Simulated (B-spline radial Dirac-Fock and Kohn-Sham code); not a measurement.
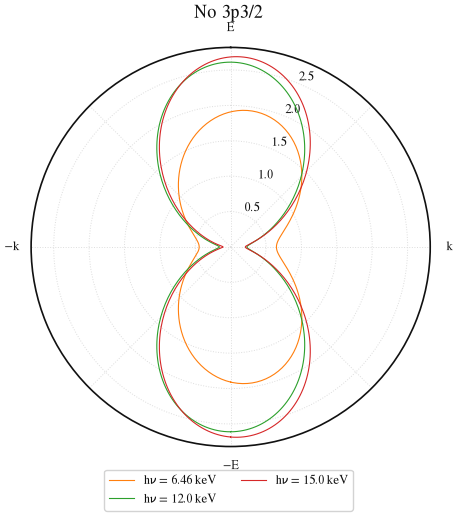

Angular distribution of photoelectrons from M3 (3p3/2) in the plane of the polarisation E (up) and the photon direction k (right), relative to an isotropic one. It refers to the nobelium atom. Level of theory: a Dirac–Hartree–Slater potential; 1 + βP₂(cos θ) + (δ + γ cos²θ) sin θ cos φ with E1 and E1–E2 terms; calculated with a B-spline radial atomic code.

### What are β, γ and δ at 15.0 keV?

β = 1.685, γ = 0.180, δ = 0.050.

### Is the pattern at 15.0 keV symmetric between forward and backward?

No: 45° forward of E it is 1.1 times the value 45° backward, from the non-dipole terms.
